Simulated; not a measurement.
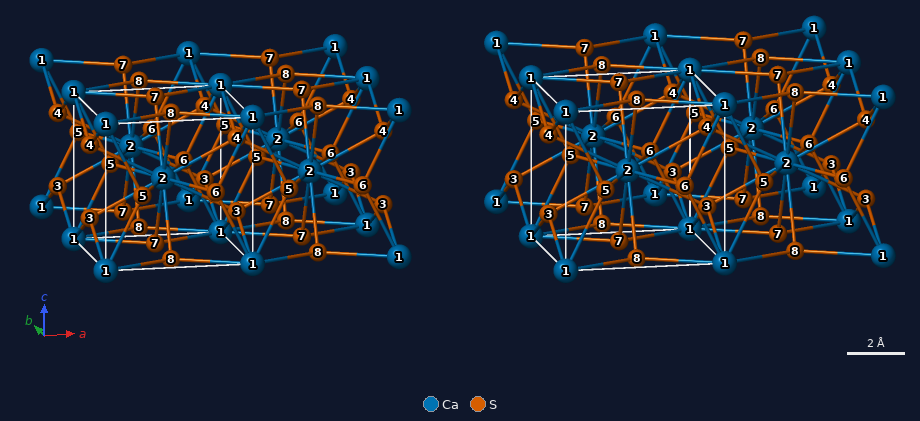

Two geometries of a crystal of CaS$_{3}$ (built on the A15_223 type) (coarse preliminary run), drawn at one scale. One is the start of a relaxation, the other its converged end. Style: ball-and-stick. Shown: the cell of the calculation, repeated 2 × 2 × 1 with one cell outlined, slightly off an axis.

Method: DFT PBE, scalar-relativistic, plane waves, PAW. Set-up: plane-wave cutoff 420 eV; k-point mesh 4 × 4 × 4; occupations gaussian; smearing width 0.1 eV; no spin polarisation; cell and atoms relaxed; force threshold 0.04 eV/Å; at most 70 steps.

> Which of the two is the end point?

The left one is the relaxed one. Case: A15 type (Pm-3n, No. 223). No atom moves by more than 0.005 Å relative to the cell. Cell: a = b = c 5.742 → 5.307 Å (−7.6 %). Volume −21.0 %. Some distances before and after: Ca1–S3 3.210 → 2.967 Å. The space group stays Pm-3n (No. 223). After 4 accepted moves (5 points after the start) the energy has fallen by 1.384 eV per cell of the calculation. All forces vanish by symmetry, so only the cell relaxes. Pressure: −9.01 GPa at the start and −0.01 GPa at the end. The SCF was repeated once at an unchanged geometry on a basis and grid sized afresh for the cell, which shifted the energy by 1.1 meV per cell of the calculation at most.

Run time: the PBE cell relaxation behind this (8 atoms in its input) took 33 s (wall time) on one thread of Arm Neoverse V1, with a peak memory of 0.4 GiB. Command: `dft run input.yaml --threads 1 --pin off --max-ram 2560MiB --backend cpu --events-out ev --progress --plain --runs-dir out`. The host was shared, so the time is rough. The program was a development build.
